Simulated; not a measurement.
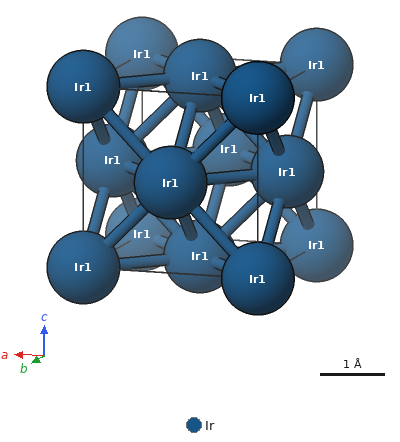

*The structure (ball-and-stick view of the cell 4 times as large as that of the calculation, set on its symmetry axes, seen at an oblique angle; atoms are numbered from 1 in the order of the input).*

Near neighbours in the crystal (not all of them lie inside the picture): Ir has 12 Ir at 2.06 Å.

## Single-point calculation of Ir

System: Ir (Fm-3m, 1 atom in the cell).
Method: DFT, PBE, PAW with the program's default frozen-core files, scalar-relativistic, no spin polarisation.

Its volume is 0.43 times that of the source entry. It belongs to a series of runs on one base structure; here: volume scaled by 0.427, to set the pressure. Figures and captions count atoms from 1; the log counts them from 0 in places.

### Input file
```yaml
crystal:
  lattice:
    - [0.0, 1.4576675869, 1.4576675869]
    - [1.4576675869, 0.0, 1.4576675869]
    - [1.4576675869, 1.4576675869, 0.0]
  atoms:
    - { symbol: Ir, position: [0.0, 0.0, 0.0] }
kpoints:
  mp_grid: { grid: [22, 22, 22] }
scf:
  occupations: { method: fermi_dirac, width: 0.1 }
hamiltonian:
  xc: pbe
  pseudopotentials: { kind: paw }
output:
  forces: true
  stress: true
  eigenvalues: true
```

Run on 2 threads of Arm Neoverse V1, 24 GiB of memory available, shared host.

Launched with:
```bash
dft run input.yaml --threads 2 --pin off --max-ram 5120MiB --backend cpu --events-out ev --progress --plain --runs-dir out
```

### What the program printed
```
Engine: dft, aarch64-unknown-linux-gnu
Pseudopotentials: kind: paw
Pseudopotential: Ir, paw, valence charge 17, recommended cutoff 420 eV (normal), Ir.paw
Functional definition: PBE
  parameter kappa = 0.804
  parameter beta = 0.06672455060314922
  exchange = pbe_x(kappa = kappa, mu = beta*pi^2/3)
  correlation = pbe_c(beta = beta)
Crystal: 1 atoms, lattice volume = 6.194 Å³
Basis set: ecut = 420 eV, 113 PW (Γ), exchange–correlation on 30×30×30 points (8 copies of the dense FFT grid, shifted against one another)
Bands: 13, of which v1, the nominal top of the filled ones, is band 9 counted from 1 (8 counted from 0)
Symmetry: 48 space group operations
Space group: Fm-3m (ITA 225), of the structure as read, at distance tolerance 1.8e-5 Å
k-points: 328 of 10648
Non-local potential: Ir, projectors of the file, l = 0: 3, l = 1: 2, l = 2: 2, l = 3: 1
PAW form: soft (Blöchl's): semilocal exchange-correlation on the pseudo side does not see the compensation charge
PAW one-centre angular grid: Ir, 590 points (default); XC on 64 Gauss nodes
Initial density: superposition of atomic densities (neutral atoms: chi_scale 0, normalization atom), corrected by the library's trained network
Initial wavefunctions: pseudopotential atomic-orbital guess
Functional: x = pbe(κ = 0.804, μ = 0.2195149727645171), c = pbe(β = 0.06672455060314922)
SCF iter   1: F=—  HF=-12499.263467 eV  |F-HF|=—  |Δ(HF+E_count)|=         —  Δρ=7.28e0  dr2=1.33e3  ethr=1.77e-3  ⟨swp⟩=10.1  Hψ=43307  notcnv=0
preconditioner: auto → LDOS  [metal: Δε(μ)=0.004 eV  Ē_g=47.093 eV  σ=0.100 eV  W_gap=0.01  n_scr=0 (ndim 8)  ℏωp=44.8 eV  f_vac=0.245  D(μ)=1.19/eV (n_scr^D=14)  β→1.0]
SCF iter   2: F=—  HF=-12061.120294 eV  |F-HF|=—  |Δ(HF+E_count)|=    4.38e2  Δρ=2.89e0  dr2=2.90e2  ethr=1.77e-3  ⟨swp⟩=6.4  Hψ=28586  notcnv=0  defer=1
preconditioner: auto → none  [metal: Δε(μ)=0.051 eV  Ē_g=40.791 eV  σ=0.100 eV  W_gap=0.13  n_scr=0 (ndim 8)  ℏωp=57.8 eV  f_vac=0.066  D(μ)=0.32/eV (n_scr^D=0)  β→0.5]
SCF iter   3: F=—  HF=-11906.688854 eV  |F-HF|=—  |Δ(HF+E_count)|=    1.54e2  Δρ=4.78e-1  dr2=2.69e0  ethr=1.77e-3  ⟨swp⟩=7.5  Hψ=21003  notcnv=0  defer=139
SCF iter   4: F=—  HF=-11909.291934 eV  |F-HF|=—  |Δ(HF+E_count)|=    2.60e0  Δρ=3.70e-2  dr2=2.07e-2  ethr=1.77e-3  ⟨swp⟩=4.3  Hψ=12937  notcnv=0  defer=87
SCF iter   5: F=—  HF=-11909.296288 eV  |F-HF|=—  |Δ(HF+E_count)|=   4.35e-3  Δρ=1.13e-2  dr2=1.90e-3  ethr=1.22e-4  ⟨swp⟩=1.5  Hψ=7163  notcnv=0  defer=78
SCF iter   6: F=—  HF=-11909.296472 eV  |F-HF|=—  |Δ(HF+E_count)|=   1.84e-4  Δρ=2.45e-4  dr2=8.11e-7  ethr=1.12e-5  ⟨swp⟩=1.0  Hψ=5566  notcnv=0  defer=77
SCF iter   7: F=—  HF=-11909.296474 eV  |F-HF|=—  |Δ(HF+E_count)|=   1.92e-6  Δρ=6.40e-5  dr2=9.20e-8  ethr=5.88e-10  ⟨swp⟩=9.4  Hψ=31856  notcnv=0
SCF iter   8: F=-11909.296474 eV  HF=-11909.296474 eV  |F-HF|=1.62e-10  |Δ(HF+E_count)|=   4.31e-8  Δρ=1.07e-5  dr2=1.64e-9  ethr=5.41e-10  ⟨swp⟩=2.6  Hψ=15399  notcnv=0
SCF 1 converged in 8 iterations: F = -11909.296474 eV  dr2 = 1.64e-9
  greatest PAW one-centre occupation: 1.063 electrons in one spin orbital (limit 2), on the Ir atom at site 0 (counted from 0), in its partial waves of l = 1
SCF converged after 8 iterations
Free energy (F): -11909.296474 eV
Harris-Foulkes:  -11909.296474 eV  (|F-HF|=1.62e-10)
Internal energy: -11909.284840 eV  (E = F + TS)
E sigma→0 (E₀):  -11909.290657 eV
Entropy (-TS):   -0.011634 eV (-11.634 meV/atom)
Fermi energy:    66.004843 eV
--- Per-component energies (eV) ---
  E_band       = 485.139260
  E_kinetic    = 717.717413
  E_local      = -95.105457  (includes V_loc(G=0)·N_el)
  E_nonlocal   = 96.647612
  E_hartree    = 174.290792
  E_xc         = -289.347922
  E_vxc        = -328.620182  (∫ρ·V_xc dr)
  E_paw        = -9241.154835  (= ΣΔE_a)
  E_vpaw       = -254.081823  (= ΣTr[D̂ρ^β])
  E_aug_tail   = 0.000088  (compensation charges beyond the density's cutoff)
  E_ewald      = -3272.332531
  E_smearing   = -0.011634  (= −TS)
  E_closure    = 0.000000  (closes the sum)
  Σ components = -11909.296474   (vs F -11909.296474, Δ=0.00e0)
--- Forces (eV/Å), atoms counted from 1 ---
  atom   1  Ir     0.00000000    -0.00000000    -0.00000000
  max |Σ_I F_I| component: 1.44e-32 eV/Å
--- Stress (GPa, compression-positive) ---
     2191.871024       0.000000       0.000000
        0.000000    2191.871024       0.000000
        0.000000       0.000000    2191.871024
  P = ⅓ Tr σ = 2191.8710 GPa (21918.710 kbar)
--- Band table (eV; the first three rows and the last of 328) ---
  k-point 0: bands = ["-33.7177", "14.4074", "14.4074", "14.4074", "46.1976", "52.9395", "52.9395", "52.9395", "61.8958", "61.8958", "72.4292", "83.9853", "83.9853"]
  k-point 1: bands = ["-33.6797", "14.1497", "14.3789", "14.3789", "46.4836", "52.7853", "53.0650", "53.0650", "61.7296", "61.7296", "72.9062", "83.2049", "84.4422"]
  k-point 2: bands = ["-33.5677", "13.4216", "14.2970", "14.2970", "47.2160", "52.4763", "53.4101", "53.4101", "61.3150", "61.3150", "74.2146", "81.6387", "85.7553"]
  k-point 327: bands = ["-30.9420", "7.3030", "8.0692", "10.3241", "47.3373", "51.2336", "54.3517", "59.1357", "71.8421", "83.9728", "84.0140", "85.3809", "91.7116"]
```

### Summary

| quantity | value |
| --- | --- |
| outcome | converged |
| space group (tolerance 0.01 Å) | Fm-3m (225) |
| electrons treated | 17 |
| free energy | −11909.2965 eV |
| Fermi energy | 66.005 eV |
| pressure | 2191.87 GPa |
| largest force (length of the vector) | under 0.001 eV/Å |
| wall time | 2.1 s (CPU time 3.9 s) |
| peak memory | 0.28 GiB |

### Notes

Spin–orbit coupling is left out, which matters for Ir. The cell is under a pressure of 2192 GPa at this level, so it is not at its equilibrium volume.
